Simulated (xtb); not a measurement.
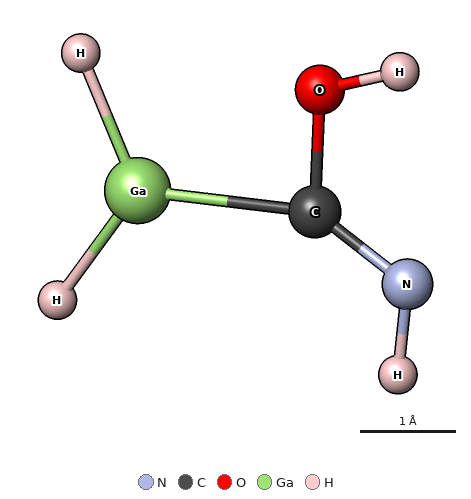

*The input geometry (ball-and-stick view, seen at a tilt). Sticks mark near contacts.*

# Run report: CH4GaNO, geometry relaxation (part 1 of 4)

- system: CH4GaNO, SMILES N=[C](O)[GaH2]
- method: GFN1-xTB (xtb 6.7.1)

The geometry comes from this level: GFN2-xTB.

### The input (start.xyz)
```
8

N      0.267210     1.698430    -0.571890
C      0.149730     0.564910    -0.039070
O      0.617220     0.369800     1.214860
Ga    -0.497370    -1.361220    -0.215180
H     -0.102920     1.781740    -1.514050
H      1.012080     1.182710     1.574450
H     -1.212300    -1.988570    -1.508820
H     -0.233640    -2.247790     1.059690
```

### File .CHRG
```
0
```

### File .UHF
```
0
```

Hardware: 1 thread of Intel Xeon (Sapphire Rapids), 16 GiB of memory available, shared host.

Launched with:
```bash
xtb start.xyz --gfn 1 --ohess vtight > out.txt
```

### What the program printed
```
* xtb version 6.7.1
   ID    Z sym.   atoms
    1    7 N      1
    2    6 C      2
    3    8 O      3
    4   31 Ga     4
    5    1 H      5-8

           -------------------------------------------------
          |                Calculation Setup                |
           -------------------------------------------------

          program call               : xtb start.xyz --gfn 1 --ohess vtight
          coordinate file            : start.xyz
          omp threads                :                     1

           -------------------------------------------------
          |                 G F N 1 - x T B                 |
           -------------------------------------------------

      * Hamiltonian:
        H0-scaling (s, p, d)           1.850000    2.250000    2.000000
        zeta-weighting                 0.000000
      * Dispersion:
        s8                             2.400000
        a1                             0.630000
        a2                             5.000000
        s9                             0.000000
      * Repulsion:
        kExp                           1.500000
        rExp                           1.000000
      * Coulomb:
        alpha                          2.000000
        third order                    atomic
        anisotropic                    false
      * Halogen bond correction:
        rad-scale                      1.300000
        damping                        0.440000

          ...................................................
          :                      SETUP                      :
          :.................................................:
          :  # basis functions                  30          :
          :  # atomic orbitals                  29          :
          :  # shells                           17          :
          :  # electrons                        22          :
          :  # halogen bonds                     0          :
          :  max. iterations                   250          :
          :  Hamiltonian                  GFN1-xTB          :
          :  restarted?                      false          :
          :  GBSA solvation                  false          :
          :  PC potential                    false          :
          :  electronic temp.          300.0000000     K    :
          :  accuracy                    1.0000000          :
          :  -> integral cutoff          0.2500000E+02      :
          :  -> integral neglect         0.1000000E-07      :
          :  -> SCF convergence          0.1000000E-05 Eh   :
          :  -> wf. convergence          0.2000000E-04 e    :
          :  Broyden damping             0.4000000          :
          :  net charge                          0          :
          :  unpaired electrons                  0          :
          ...................................................

 iter      E             dE          RMSdq      gap      omega  full diag
   1    -13.4916826 -0.134917E+02  0.624E+00    3.93       0.0  T
   2    -13.5467550 -0.550724E-01  0.390E+00    3.73       1.0  T
   3    -13.5450622  0.169282E-02  0.174E+00    3.89       1.0  T
   4    -13.5539298 -0.886760E-02  0.209E-01    3.77       1.0  T
   5    -13.5540985 -0.168697E-03  0.483E-02    3.79       1.0  T
   6    -13.5541056 -0.714903E-05  0.805E-03    3.79       4.4  T
   7    -13.5541058 -0.190492E-06  0.192E-03    3.79      18.4  T
   8    -13.5541058 -0.219107E-07  0.371E-04    3.79      95.4  T
   9    -13.5541058 -0.289999E-09  0.845E-05    3.79     418.5  T
  10    -13.5541058 -0.285905E-10  0.981E-06    3.79    3605.8  T

   *** convergence criteria satisfied after 10 iterations ***

         #    Occupation            Energy/Eh            Energy/eV
      -------------------------------------------------------------
         1        2.0000           -0.8020312             -21.8244
       ...           ...                  ...                  ...
         5        2.0000           -0.5755354             -15.6611
         6        2.0000           -0.5520024             -15.0207
         7        2.0000           -0.5280224             -14.3682
         8        2.0000           -0.4875869             -13.2679
         9        2.0000           -0.4466451             -12.1538
        10        2.0000           -0.4383054             -11.9269
        11        2.0000           -0.3878017             -10.5526 (HOMO)
        12                         -0.2485198              -6.7626 (LUMO)
        13                         -0.1868386              -5.0841
        14                         -0.1594268              -4.3382
        15                         -0.1322218              -3.5979
        16                         -0.0936827              -2.5492
       ...                                ...                  ...
        29                          0.8712467              23.7078
      -------------------------------------------------------------
                  HL-Gap            0.1392818 Eh            3.7901 eV
             Fermi-level           -0.3181608 Eh           -8.6576 eV

 SCC (total)                   0 d,  0 h,  0 min,  0.005 sec
 SCC setup                      ...        0 min,  0.000 sec (  1.244%)
 Dispersion                     ...        0 min,  0.000 sec (  0.464%)
 classical contributions        ...        0 min,  0.000 sec (  0.216%)
 integral evaluation            ...        0 min,  0.001 sec ( 26.518%)
 iterations                     ...        0 min,  0.001 sec ( 26.618%)
 molecular gradient             ...        0 min,  0.002 sec ( 43.164%)
 printout                       ...        0 min,  0.000 sec (  1.638%)

         :::::::::::::::::::::::::::::::::::::::::::::::::::::
         ::                     SUMMARY                     ::
         :::::::::::::::::::::::::::::::::::::::::::::::::::::
         :: total energy             -13.450256779992 Eh    ::
         :: gradient norm              0.051020298404 Eh/a0 ::
         :: HOMO-LUMO gap              3.790051923342 eV    ::
         ::.................................................::
         :: SCC energy               -13.554105849718 Eh    ::
         :: -> electrostatic           0.055403056367 Eh    ::
         :: repulsion energy           0.105823995005 Eh    ::
         :: dispersion energy         -0.001974925279 Eh    ::
         :: halogen bond corr.         0.000000000000 Eh    ::
         :: add. restraining           0.000000000000 Eh    ::
         :: total charge               0.000000000000 e     ::
         :::::::::::::::::::::::::::::::::::::::::::::::::::::

      -----------------------------------------------------------
     |                   =====================                   |
     |                        A N C O P T                        |
     |                   =====================                   |
     |               Approximate Normal Coordinate               |
     |                Rational Function Optimizer                |
      -----------------------------------------------------------
      -----------------------------------------------------------
     |                   =====================                   |
     |                        A N C O P T                        |
     |                   =====================                   |
     |               Approximate Normal Coordinate               |
     |                Rational Function Optimizer                |
      -----------------------------------------------------------

          ...................................................
          :                      SETUP                      :
          :.................................................:
          :   optimization level         verytight          :
          :   max. optcycles                   200          :
          :   ANC micro-cycles                  20          :
          :   degrees of freedom                18          :
          :.................................................:
          :   RF solver                   davidson          :
          :   write xtbopt.log                true          :
          :   linear?                        false          :
          :   energy convergence         0.1000000E-06 Eh   :
          :   grad. convergence          0.2000000E-03 Eh/α :
          :   maxmium RF displ.          1.0000000          :
          :   Hlow (freq-cutoff)         0.1000000E-01      :
          :   Hmax (freq-cutoff)         5.0000000          :
          :   S6 in model hess.         20.0000000          :
          ...................................................

generating ANC from exact Hessian ...
Using Lindh-Hessian (1995)
 Shifting diagonal of input Hessian by    9.6193808033574364E-003
 Lowest  eigenvalues of input Hessian
    0.000000    0.000000    0.000000    0.000000    0.000000    0.000000
    0.010000    0.010667    0.013517    0.015640    0.017148    0.036066
    0.038357    0.070864    0.106582    0.118380    0.231396    0.347421
 Highest eigenvalues
    0.385045    0.457213    1.121304    1.192898    1.570567    2.080418

........................................................................
.............................. CYCLE    1 ..............................
........................................................................

 iter      E             dE          RMSdq      gap      omega  full diag
   1    -13.5541058 -0.135541E+02  0.186E-06    3.79       0.0  T
   2    -13.5541058 -0.710543E-14  0.581E-07    3.79   60849.8  T
   3    -13.5541058  0.532907E-14  0.344E-07    3.79  100000.0  T
     SCC iter.                  ...        0 min,  0.001 sec
     gradient                   ...        0 min,  0.002 sec
 * total energy  :   -13.4502568 Eh     change       -0.5044853E-12 Eh
   gradient norm :     0.0510203 Eh/α   predicted     0.0000000E+00 (-100.00%)
   displ. norm   :     0.3306122 α      lambda       -0.6864272E-02
   maximum displ.:     0.2855901 α      in ANC's #6, #3, #8, ...

........................................................................
.............................. CYCLE    2 ..............................
........................................................................

 iter      E             dE          RMSdq      gap      omega  full diag
   1    -13.5554088 -0.135554E+02  0.153E-01    3.78       0.0  T
   2    -13.5555296 -0.120786E-03  0.724E-02    3.80       1.0  T
   3    -13.5555429 -0.133652E-04  0.371E-02    3.79       1.0  T
   4    -13.5555448 -0.186103E-05  0.131E-02    3.79       2.7  T
   5    -13.5555448 -0.458247E-07  0.159E-03    3.79      22.3  T
   6    -13.5555449 -0.113209E-07  0.508E-04    3.79      69.5  T
   7    -13.5555449 -0.687109E-09  0.779E-05    3.79     453.7  T
   8    -13.5555449 -0.145288E-10  0.997E-06    3.79    3545.8  T
     SCC iter.                  ...        0 min,  0.001 sec
     gradient                   ...        0 min,  0.002 sec
 * total energy  :   -13.4551714 Eh     change       -0.4914617E-02 Eh
   gradient norm :     0.0185157 Eh/α   predicted    -0.3807284E-02 ( -22.53%)
   displ. norm   :     0.4224101 α      lambda       -0.3350965E-02
   maximum displ.:     0.3422869 α      in ANC's #3, #6, #8, ...

........................................................................
.............................. CYCLE    3 ..............................
........................................................................

 iter      E             dE          RMSdq      gap      omega  full diag
   1    -13.5540698 -0.135541E+02  0.135E-01    3.75       0.0  T
   2    -13.5541829 -0.113133E-03  0.729E-02    3.77       1.0  T
   3    -13.5542081 -0.251783E-04  0.325E-02    3.77       1.1  T
   4    -13.5542086 -0.451538E-06  0.983E-03    3.77       3.6  T
   5    -13.5542086 -0.525673E-07  0.128E-03    3.77      27.7  T
   6    -13.5542086 -0.473424E-08  0.437E-04    3.77      80.8  T
   7    -13.5542086 -0.440066E-09  0.709E-05    3.77     498.7  T
   8    -13.5542086 -0.135589E-10  0.593E-06    3.77    5959.6  T
     SCC iter.                  ...        0 min,  0.001 sec
     gradient                   ...        0 min,  0.002 sec
 * total energy  :   -13.4572867 Eh     change       -0.2115335E-02 Eh
   gradient norm :     0.0136428 Eh/α   predicted    -0.1974446E-02 (  -6.66%)
   displ. norm   :     0.2629787 α      lambda       -0.9083360E-03
   maximum displ.:     0.2315706 α      in ANC's #3, #6, #10, ...

........................................................................
.............................. CYCLE    4 ..............................
........................................................................

 iter      E             dE          RMSdq      gap      omega  full diag
   1    -13.5543125 -0.135543E+02  0.338E-02    3.77       0.0  T
   2    -13.5543158 -0.337582E-05  0.123E-02    3.78       2.9  T
   3    -13.5543160 -0.177944E-06  0.893E-03    3.77       4.0  T
   4    -13.5543161 -0.100912E-06  0.212E-03    3.77      16.7  T
   5    -13.5543161 -0.575285E-08  0.256E-04    3.77     138.2  T
   6    -13.5543161 -0.230518E-09  0.557E-05    3.77     635.2  T
   7    -13.5543161 -0.803091E-11  0.900E-06    3.77    3928.9  T
     SCC iter.                  ...        0 min,  0.001 sec
     gradient                   ...        0 min,  0.002 sec
 * total energy  :   -13.4579688 Eh     change       -0.6821098E-03 Eh
   gradient norm :     0.0167187 Eh/α   predicted    -0.4855776E-03 ( -28.81%)
   displ. norm   :     0.2883313 α      lambda       -0.8874288E-03
   maximum displ.:     0.2475581 α      in ANC's #3, #6, #10, ...

........................................................................
.............................. CYCLE    5 ..............................
........................................................................

 iter      E             dE          RMSdq      gap      omega  full diag
   1    -13.5557606 -0.135558E+02  0.260E-02    3.79       0.0  T
   2    -13.5557672 -0.660379E-05  0.242E-02    3.78       1.5  T
   3    -13.5557689 -0.163972E-05  0.120E-02    3.78       3.0  T
   4    -13.5557690 -0.883151E-07  0.216E-03    3.78      16.4  T
   5    -13.5557690 -0.505237E-08  0.396E-04    3.78      89.3  T
   6    -13.5557690 -0.438689E-09  0.106E-04    3.78     333.1  T
   7    -13.5557690 -0.330367E-10  0.117E-05    3.78    3013.3  T
     SCC iter.                  ...        0 min,  0.001 sec
     gradient                   ...        0 min,  0.002 sec
 * total energy  :   -13.4585782 Eh     change       -0.6093954E-03 Eh
   gradient norm :     0.0127503 Eh/α   predicted    -0.4806024E-03 ( -21.13%)
   displ. norm   :     0.2168847 α      lambda       -0.4869774E-03
   maximum displ.:     0.1625912 α      in ANC's #3, #6, #4, ...

........................................................................
.............................. CYCLE    6 ..............................
........................................................................
```

Timing: the xtb run behind this (8 atoms in its input) needed 0.29 s of wall time on one thread of Intel Xeon Platinum 8488C (Sapphire Rapids). The machine was shared, so the time is rough.
